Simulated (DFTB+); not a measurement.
# quartet C4H3N2: levels of theory compared

We compute a comparison of 3 runs (DFTB2, DFTB2-D4, DFTB3-D3(BJ)) of quartet C4H3N2. 

The results are computed with DFTB+ 25.1.

5 further runs of the same task are left out: 5 set aside as unsound or not needed.

### 1 Starting point

The species is C4H3N2 (9 atoms), meant as a quartet with charge 0. SMILES of the parent species: `N#C[CH]C1C=N1`. Geometry: relaxed at GFN2-xTB. This is one conformer, not always the lowest. That shape belongs to the parent species and isn't relaxed for this state.

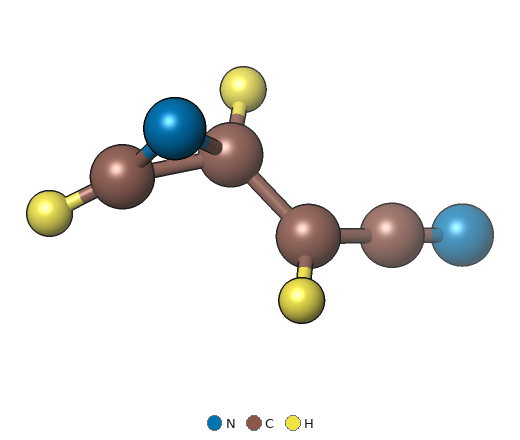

The structure, seen from a chosen angle (nitrogen blue, carbon brown, hydrogen yellow).

### 2 Energy and forces at DFTB2 (run 1)

dftb_in.hsd

```
Geometry = GenFormat {
  9 C
  N C H
     1  1      0.181480     -3.041370     -0.632230
     2  2      0.351220     -1.947140     -0.292720
     3  2      0.544900     -0.655400      0.121520
     4  2     -0.284700      0.422980     -0.340020
     5  2     -0.477250      1.629780      0.494840
     6  1      0.317530      1.818170     -0.440290
     7  3      1.351490     -0.450670      0.809410
     8  3     -1.041790      0.180540     -1.077700
     9  3     -0.942880      2.043100      1.357190
}
Hamiltonian = DFTB {
  SCC = Yes
  SlaterKosterFiles = Type2FileNames {
    Prefix = "slakos/"
    Separator = ""
    Suffix = ".spl"
    LowerCaseTypeName = Yes
  }
  MaxAngularMomentum = {
    N = "p"
    C = "p"
    H = "s"
  }
  Charge = 0
  SCCTolerance = 1e-08
  MaxSCCIterations = 300
  Filling = Fermi {
    Temperature [Kelvin] = 300
  }
  SpinPolarisation = Colinear {
    UnpairedElectrons = 3
  }
  SpinConstants = {
    ShellResolvedSpin = No
    N = -0.026
    C = -0.023
    H = -0.072
  }
}
Analysis = {
  PrintForces = Yes
}
Options = {
  WriteResultsTag = Yes
}
InputVersion = 25.1
```

Started as:

```bash
$ dftb+ > output.log
```

Standard output:

```text
|  DFTB+ development version (commit: a23bfb2)

Reading input file 'dftb_in.hsd'
Parser version: 14

--------------------------------------------------------------------------------
Reading SK-files:
./slakos/nn.spl
./slakos/nc.spl
./slakos/nh.spl
./slakos/cc.spl
./slakos/ch.spl
./slakos/hh.spl
Done.

Processed input in HSD format written to 'dftb_pin.hsd'

Starting initialization...
--------------------------------------------------------------------------------
OpenMP threads:              1
Chosen random seed:          554480330
Current stacksize:           unlimited
Mode:                        Static calculation
Self consistent charges:     Yes
SCC-tolerance:                 0.100000E-07
Max. scc iterations:                    300
Shell resolved Hubbard:      No
Spin polarisation:           Yes
Nr. of up electrons:            16.000000
Nr. of down electrons:          13.000000
Periodic boundaries:         No
Electronic solver:           Relatively robust
Mixer:                       Broyden mixer
Mixing parameter:                  0.200000
Nr. of chrg. vec. in memory:            300
Max. SCC-cycles:                        300
Electronic temperature:              0.950045E-03 H      0.258520E-01 eV
Initial charges:             Set automatically (system chrg:   0.000E+00)
Included shells:             N:  s, p
                             C:  s, p
                             H:  s
Spin coupling constants:     N   1(s)-1(s):  -0.260000E-01
                             N   1(s)-2(p):  -0.260000E-01
                             N   2(p)-1(s):  -0.260000E-01
                             N   2(p)-2(p):  -0.260000E-01
                             C   1(s)-1(s):  -0.230000E-01
                             C   1(s)-2(p):  -0.230000E-01
                             C   2(p)-1(s):  -0.230000E-01
                             C   2(p)-2(p):  -0.230000E-01
                             H   1(s)-1(s):  -0.720000E-01
Extra options:
                             Mulliken analysis
                             Force calculation
Force type                   original

--------------------------------------------------------------------------------

***  Geometry step: 0

 iSCC Total electronic   Diff electronic      SCC error
    1   -0.12979681E+02    0.00000000E+00    0.81705684E+00
    2   -0.12821661E+02   -0.12979681E+02    0.68116475E+00
    3   -0.13002675E+02    0.15801954E+00    0.33124022E+00
[... 19 lines of this table left out ...]
   23   -0.13043425E+02    0.47091220E-11    0.83245912E-08

Total Energy:                      -12.3499737925 H         -336.0599 eV
Extrapolated to 0K:                -12.3505909167 H         -336.0767 eV
Total Mermin free energy:          -12.3512080409 H         -336.0935 eV
Force related energy:              -12.3512080409 H         -336.0935 eV

--------------------------------------------------------------------------------
--------------------------------------------------------------------------------
SCC                                    +       0.01 ( 90.3%)       0.04 ( 94.6%)
--------------------------------------------------------------------------------
Missing                                +       0.00 (  9.7%)       0.00 (  5.4%)
Total                                  =       0.02 (100.0%)       0.04 (100.0%)
--------------------------------------------------------------------------------
```

detailed.out:

```text
Fermi distribution function

Calculation with static geometry

********************************************************************************
 iSCC Total electronic   Diff electronic      SCC error
   23   -0.13043425E+02    0.47091220E-11    0.83245912E-08
********************************************************************************

 Total charge:     0.00000000

 Atomic gross charges (e)
 Atom           Charge
    1      -0.22303646
    2       0.13679177
    3      -0.11445623
    4       0.14250506
    5      -0.14890069
    6      -0.16390876
    7       0.11994455
    8       0.10381902
    9       0.14724173

Nr. of electrons (up):     16.00000000
Atom populations (up)
 Atom       Population
    1       2.76496216
    2       1.89679201
    3       2.40932195
    4       1.99570114
    5       2.53192789
    6       3.08776895
    7       0.42609191
    8       0.47477982
    9       0.41265418

l-shell populations (up)
 Atom Sh.   l       Population
    1   1   0       0.81746529
    1   2   1       1.94749688
[... 107 lines left out ...]
Band energy:                        -6.8480397961 H         -186.3446 eV
[... 7 lines left out ...]
Band energy:                        -6.0039464706 H         -163.3757 eV
[... 5 lines left out ...]
Energy H0:                         -13.0273011918 H         -354.4909 eV
Energy SCC:                          0.0141544366 H            0.3852 eV
Energy SPIN:                        -0.0302778444 H           -0.8239 eV
Total Electronic energy:           -13.0434245996 H         -354.9296 eV
Repulsive energy:                    0.6934508071 H           18.8698 eV
Total energy:                      -12.3499737925 H         -336.0599 eV
Extrapolated to 0:                 -12.3505909167 H         -336.0767 eV
Total Mermin free energy:          -12.3512080409 H         -336.0935 eV
Force related energy:              -12.3512080409 H         -336.0935 eV

Non-constrained calculation

SCC converged

Total Forces
    1     -0.002486235600     -0.017928932376     -0.005087868868
    2     -0.003169603144     -0.015353774075     -0.007619548545
    3      0.011722007014      0.007305114659      0.013038836502
[... 5 lines of this table left out ...]
    9     -0.005510522670      0.007458072481      0.016486187222

Maximal derivative component:        0.235756E+00 au

Dipole moment:   -0.30469788    0.51420090    0.41975406 au
Dipole moment:   -0.77446484    1.30696842    1.06690848 Debye
```

Run time: 0.08 s. Hardware: 1 thread of Intel Xeon Platinum 8488C (Sapphire Rapids), shared host.

### 3 Energy and gradient at DFTB2-D4 (run 2)

mol.xyz

```xyz
9

N      0.181480    -3.041370    -0.632230
C      0.351220    -1.947140    -0.292720
C      0.544900    -0.655400     0.121520
C     -0.284700     0.422980    -0.340020
C     -0.477250     1.629780     0.494840
N      0.317530     1.818170    -0.440290
H      1.351490    -0.450670     0.809410
H     -1.041790     0.180540    -1.077700
H     -0.942880     2.043100     1.357190
```

dftb_in.hsd

```
Geometry = xyzFormat {
  <<< "mol.xyz"
}
Hamiltonian = DFTB {
  SCC = Yes
  SlaterKosterFiles = Type2FileNames {
    Prefix = "slakos/"
    Separator = ""
    Suffix = ".spl"
    LowerCaseTypeName = Yes
  }
  MaxAngularMomentum = {
    N = "p"
    C = "p"
    H = "s"
  }
  SCCTolerance = 1e-08
  MaxSCCIterations = 300
  Filling = Fermi {
    Temperature [Kelvin] = 300
  }
  SpinPolarisation = Colinear {
    UnpairedElectrons = 3
  }
  SpinConstants = {
    ShellResolvedSpin = No
    N = -0.026
    C = -0.023
    H = -0.072
  }
  Dispersion = DftD4 {
    s6 = 1.0
    s8 = 1.2916225
    s9 = 0.0
    a1 = 0.5965326
    a2 = 4.8778602
  }
}
Analysis = {
  PrintForces = Yes
}
Options = {
  WriteResultsTag = Yes
}
InputVersion = 25.1
```

Started as:

```bash
$ dftb+ > run.log
```

Standard output:

```text
|  DFTB+ development version (commit: a23bfb2)

Reading input file 'dftb_in.hsd'
Parser version: 14

--------------------------------------------------------------------------------
Reading SK-files:
./slakos/nn.spl
./slakos/nc.spl
./slakos/nh.spl
./slakos/cc.spl
./slakos/ch.spl
./slakos/hh.spl
Done.

Processed input in HSD format written to 'dftb_pin.hsd'

Starting initialization...
--------------------------------------------------------------------------------
OpenMP threads:              1
Chosen random seed:          554480741
Current stacksize:           unlimited
Mode:                        Static calculation
Self consistent charges:     Yes
SCC-tolerance:                 0.100000E-07
Max. scc iterations:                    300
Shell resolved Hubbard:      No
Spin polarisation:           Yes
Nr. of up electrons:            16.000000
Nr. of down electrons:          13.000000
Periodic boundaries:         No
Electronic solver:           Relatively robust
Mixer:                       Broyden mixer
Mixing parameter:                  0.200000
Nr. of chrg. vec. in memory:            300
Max. SCC-cycles:                        300
Electronic temperature:              0.950045E-03 H      0.258520E-01 eV
Initial charges:             Set automatically (system chrg:   0.000E+00)
Included shells:             N:  s, p
                             C:  s, p
                             H:  s
Using DFT-D4 dispersion corrections
Spin coupling constants:     N   1(s)-1(s):  -0.260000E-01
                             N   1(s)-2(p):  -0.260000E-01
                             N   2(p)-1(s):  -0.260000E-01
                             N   2(p)-2(p):  -0.260000E-01
                             C   1(s)-1(s):  -0.230000E-01
                             C   1(s)-2(p):  -0.230000E-01
                             C   2(p)-1(s):  -0.230000E-01
                             C   2(p)-2(p):  -0.230000E-01
                             H   1(s)-1(s):  -0.720000E-01
Extra options:
                             Mulliken analysis
                             Force calculation
Force type                   original

--------------------------------------------------------------------------------

***  Geometry step: 0

 iSCC Total electronic   Diff electronic      SCC error
    1   -0.12979681E+02    0.00000000E+00    0.81705684E+00
    2   -0.12821661E+02   -0.12979681E+02    0.68116475E+00
    3   -0.13002675E+02    0.15801954E+00    0.33124022E+00
[... 19 lines of this table left out ...]
   23   -0.13043425E+02    0.47091220E-11    0.83245912E-08

Total Energy:                      -12.3528930049 H         -336.1393 eV
Extrapolated to 0K:                -12.3535101292 H         -336.1561 eV
Total Mermin free energy:          -12.3541272534 H         -336.1729 eV
Force related energy:              -12.3541272534 H         -336.1729 eV

--------------------------------------------------------------------------------
--------------------------------------------------------------------------------
SCC                                    +       0.01 ( 89.2%)       0.04 ( 94.6%)
--------------------------------------------------------------------------------
Missing                                +       0.00 ( 10.8%)       0.00 (  5.4%)
Total                                  =       0.02 (100.0%)       0.04 (100.0%)
--------------------------------------------------------------------------------
```

detailed.out:

```text
Fermi distribution function

Calculation with static geometry

********************************************************************************
 iSCC Total electronic   Diff electronic      SCC error
   23   -0.13043425E+02    0.47091220E-11    0.83245912E-08
********************************************************************************

 Total charge:     0.00000000

 Atomic gross charges (e)
 Atom           Charge
    1      -0.22303646
    2       0.13679177
    3      -0.11445623
    4       0.14250506
    5      -0.14890069
    6      -0.16390876
    7       0.11994455
    8       0.10381902
    9       0.14724173

Nr. of electrons (up):     16.00000000
Atom populations (up)
 Atom       Population
    1       2.76496216
    2       1.89679201
    3       2.40932195
    4       1.99570114
    5       2.53192789
    6       3.08776895
    7       0.42609191
    8       0.47477982
    9       0.41265418

l-shell populations (up)
 Atom Sh.   l       Population
    1   1   0       0.81746529
    1   2   1       1.94749688
[... 107 lines left out ...]
Band energy:                        -6.8480397961 H         -186.3446 eV
[... 7 lines left out ...]
Band energy:                        -6.0039464706 H         -163.3757 eV
[... 5 lines left out ...]
Energy H0:                         -13.0273011918 H         -354.4909 eV
Energy SCC:                          0.0141544366 H            0.3852 eV
Energy SPIN:                        -0.0302778444 H           -0.8239 eV
Total Electronic energy:           -13.0434245996 H         -354.9296 eV
Repulsive energy:                    0.6934508071 H           18.8698 eV
Dispersion energy:                  -0.0029192124 H           -0.0794 eV
Total energy:                      -12.3528930049 H         -336.1393 eV
Extrapolated to 0:                 -12.3535101292 H         -336.1561 eV
Total Mermin free energy:          -12.3541272534 H         -336.1729 eV
Force related energy:              -12.3541272534 H         -336.1729 eV

Non-constrained calculation

SCC converged

Total Forces
    1     -0.002492675604     -0.017818689056     -0.005071930288
    2     -0.003180940119     -0.015272863100     -0.007612264975
    3      0.011707642864      0.007319888816      0.013034424030
[... 5 lines of this table left out ...]
    9     -0.005502687273      0.007434039833      0.016478056094

Maximal derivative component:        0.235744E+00 au

Dipole moment:   -0.30469788    0.51420090    0.41975406 au
Dipole moment:   -0.77446484    1.30696842    1.06690848 Debye
```

Wall time 0.08 s (1 thread of Intel Xeon Platinum 8488C (Sapphire Rapids), shared host).

(Part 1 of 2 ends here.)
